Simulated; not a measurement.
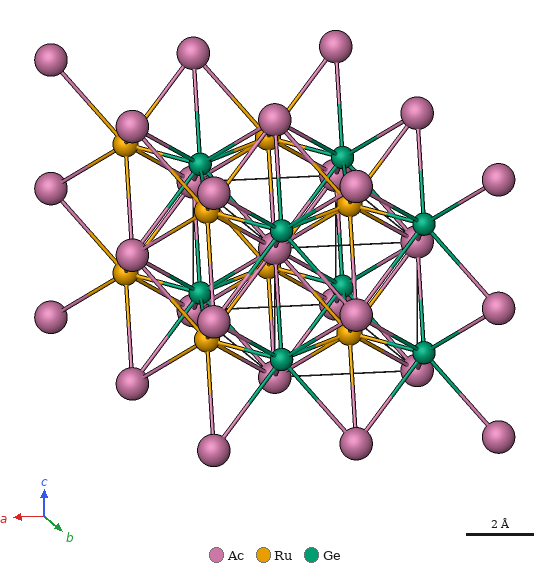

Starting structure of solid AcGeRu (built on the BaPtSb type) (coarse preliminary run). Style: ball-and-stick. Shown: the cell of the calculation, repeated 2 × 2 × 2 with one cell outlined, from a free direction.

Case: volume 25.160 Å^3/atom.

Theory: DFT PBEsol, scalar-relativistic, plane waves, PAW.

The input:
```yaml
crystal:
  lattice:
    - [4.3039475866, 0.0, 0.0]
    - [-2.1519737933, 3.7273279465, 0.0]
    - [0.0, 0.0, 4.7051346768]
  atoms:
    - { symbol: Ac, position: [0.0, 0.0, 0.0] }
    - { symbol: Ru, position: [0.6666666667, 0.3333333333, 0.5] }
    - { symbol: Ge, position: [0.3333333333, 0.6666666667, 0.5] }
basis:
  ecutwfc: 600
  ecutrho_ratio: 5
kpoints:
  mp_grid: { grid: [6, 6, 4] }
hamiltonian:
  xc: pbesol
scf:
  occupations: { method: gaussian, width: 0.05 }
output:
  forces: true
  stress: true
  eigenvalues: true
relax:
  f_tol: 0.04
  max_steps: 40
  cell: { stress_tol: 0.4, fix: [volume] }
```

Question: What does the optimiser find from here?

Answer: The atoms keep their places relative to the cell (all moves are under 0.005 Å). The drawn cell changes at constant volume: a = b 4.304 → 4.323 Å (+0.4 %), c 4.705 → 4.663 Å (−0.9 %). Some distances before and after: Ru2–Ge3 2.485 → 2.496 Å, Ac1–Ge3 3.422 → 3.416 Å, Ac1–Ru2 3.422 → 3.416 Å. The space group stays P-6m2 (No. 187). The energy falls by 0.9 meV per atom in 1 accepted move (2 points after the start). All forces vanish by symmetry, so only the cell relaxes. Pressure: −6.02 GPa at the start and −6.25 GPa at the end. At 1 point the geometry stayed and the basis and grid were re-selected for the new cell (energy shift of less than 0.05 meV per atom at most each time).

The structure at the end:

```
CELL_PARAMETERS angstrom
4.32330 0.00000 0.00000
-2.16165 3.74409 0.00000
0.00000 0.00000 4.66310
ATOMIC_POSITIONS crystal
Ac 0.00000 0.00000 0.00000
Ru 0.66667 0.33333 0.50000
Ge 0.33333 0.66667 0.50000
```

After the run, drawn alike:

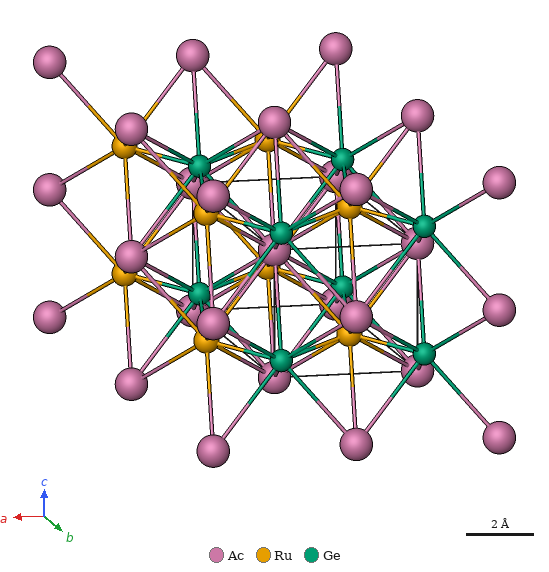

Time and hardware: a run of the PBEsol fixed-volume relaxation behind this (3 atoms in its input) took 17 s of wall time on 4 threads (processor not recorded). The program was a development build.
